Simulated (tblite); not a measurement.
Nudged elastic band, with input and output: C₃H₄N₂O

The run: nudged elastic band of C₃H₄N₂O (2-cyanoacetamide), SMILES N#CCC(N)=O. Method and program: GFN2-xTB climbing-image nudged elastic band, gas phase (tblite 0.8.0).

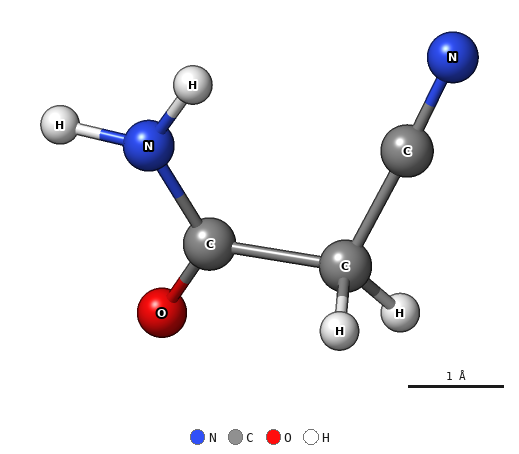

Figure 1. The input geometry (ball-and-stick view, seen at a tilt).

### Input file
```
{"job": {"kind": "neb", "xc": "GFN2-xTB", "basis": "xTB", "atoms": [1, 2, 3, 4], "turn": 120}, "charge": 0, "multiplicity": 1}
N      2.487771    -0.580838    -0.146726
C      1.367737    -0.797184    -0.060550
C     -0.044954    -1.017789     0.050819
C     -0.871802     0.254706    -0.209269
N     -0.261203     1.399197     0.155653
O     -1.987670     0.204473    -0.660792
H     -0.278523    -1.366937     1.061395
H     -0.362509    -1.785442    -0.658706
H      0.699548     1.424082     0.451964
H     -0.739511     2.270387    -0.006316
```

The first line tells a small driver script what to run in tblite; the rest is the geometry in Å.

Machine: 1 CPU thread, shared host.

Command:
```bash
OMP_NUM_THREADS=1 python <driver script> task.json out
```

### Log
```
image   E - E0 / eV
  0      -0.0000
  1       0.0015
  2       0.0029
  3       0.0040
  4       0.0041
  5       0.0032
  6       0.0018
  7       0.0010
  8       0.0000
```

### Results in brief

| quantity | value |
| --- | --- |
| outcome | converged |
| forward barrier | 0.004 eV |
| wall time | 6 s |
| peak memory | 0.19 GiB |
